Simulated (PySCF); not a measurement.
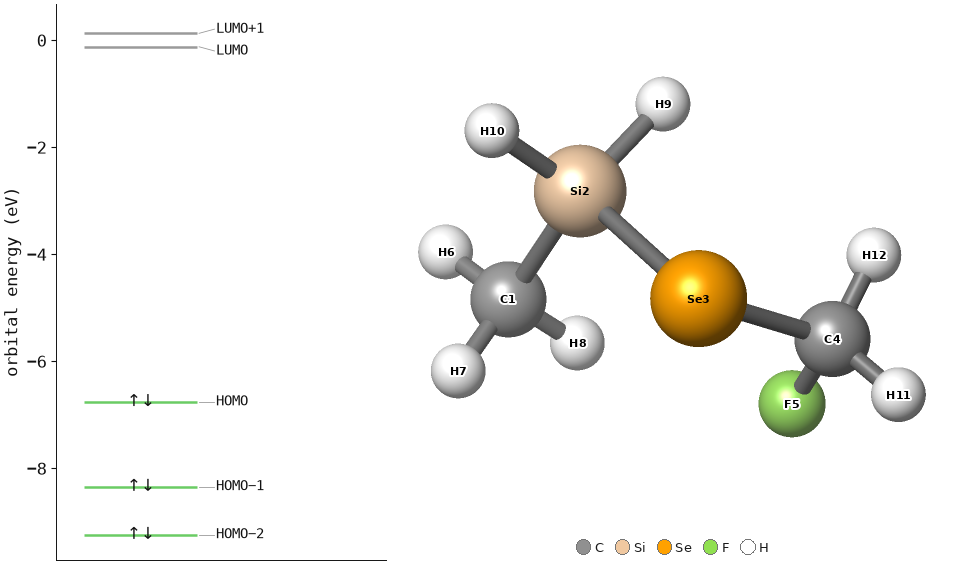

C₂H₇FSeSi, SMILES C[SiH2][Se]CF. Kohn-Sham orbital energies near the frontier, PBE0/def2-SVPD, PySCF, at a GFN2-xTB geometry (no frequency check), isolated molecule; empty levels in grey, levels within 0.03 eV side by side.

Question: Where do the frontier orbitals lie?

Answer: HOMO at −6.76 eV, LUMO at −0.12 eV, 6.63 eV apart.

Question: On which atoms do HOMO and LUMO mostly sit?

Answer: HOMO: Se3 74 %, C4 8 %, Si2 8 %. LUMO: Se3 54 %, Si2 14 %, C4 13 % (Löwdin shares).

Caveats: the tight-binding geometry is rougher than a DFT one and adds to the error; spin-orbit coupling is left out, and with Se it can shift these levels and split any degenerate set; one conformer of a flexible molecule; empty levels above zero depend strongly on the basis.

The TDDFT PBE0/def2-SVPD run behind this (12 atoms in its input) took 41 s of wall time on one thread of Arm Neoverse V1, with a peak memory of 0.73 GiB. The host was shared with other jobs.
